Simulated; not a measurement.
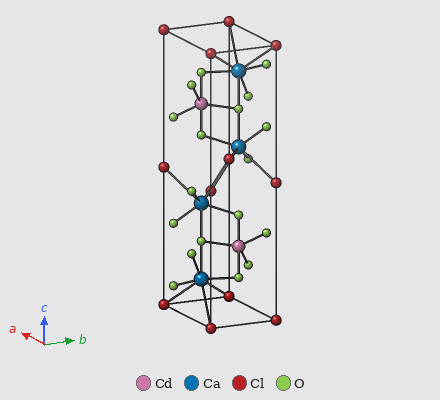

Ca₂CdClO₃ (P6_3/mmc, No. 194): the geometry relaxed with DFT, PAW plane waves, pbe; the starting structure was generated, so it need not be a known form of this composition.

```cif
data_structure
_symmetry_space_group_name_H-M 'P6_3/mmc'
_symmetry_Int_Tables_number 194
_cell_length_a 3.9123
_cell_length_b 3.9123
_cell_length_c 18.3850
_cell_angle_alpha 90.000
_cell_angle_beta 90.000
_cell_angle_gamma 120.000
_cell_volume 243.70
loop_
_atom_site_label
_atom_site_type_symbol
_atom_site_symmetry_multiplicity
_atom_site_Wyckoff_symbol
_atom_site_fract_x
_atom_site_fract_y
_atom_site_fract_z
_atom_site_occupancy
Cd1 Cd 2 c 0.66667 0.33333 0.75000 1
Ca1 Ca 4 f 0.33333 0.66667 0.61184 1
Cl1 Cl 2 a 0.00000 0.00000 0.50000 1
O1 O 4 f 0.66667 0.33333 0.63626 1
O2 O 2 d 0.33333 0.66667 0.75000 1
```

### What will a map of the projected electrostatic potential along [100] show? Computed as the sum of neutral-atom potentials (tabulated electron scattering factors, B = 0.3 Å²) projected along the beam and smoothed by 0.25 Å; brighter is more positive. The display is stretched by a gamma of 0.6; percentages refer to the linear signal.

The columns repeat on a rectangular net of 3.39 × 18.39 Å (plane group p2mg). The brightest columns hold 1 Cd per repeat; in falling brightness follow 1 Ca (about 55 %), 1 Cl (about 45 %), 1 O (about 25 %). Brightness is counted from the darkest point of the image. The closest visible columns (Cd and O) are 1.13 Å apart in projection. Along the beam the structure repeats every 3.91 Å (by the cell; the image doesn't show it).

```
column  atoms along the beam per repeat  peak brightness
    Cd                             1 Cd            100 %
    Ca                             1 Ca             55 %
    Cl                             1 Cl             45 %
     O                              1 O             25 %
```

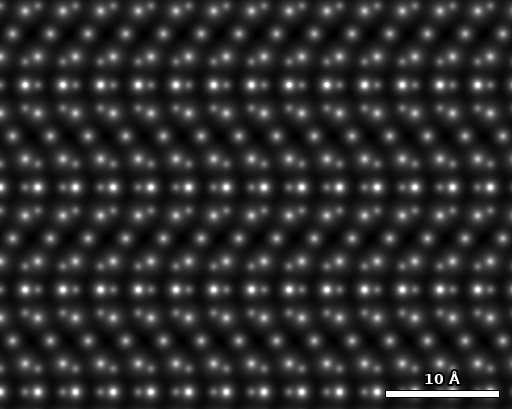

The simulated image.

Timing: the run behind this (14 atoms in its input) took 3.6 min of wall time on 2 threads of Arm Neoverse N1. Command: `dft run input.yaml --threads 2 --pin off --max-ram 3584MiB --backend cpu --events-out ev --progress --plain --runs-dir out`. The host was shared, and the program was a development build.
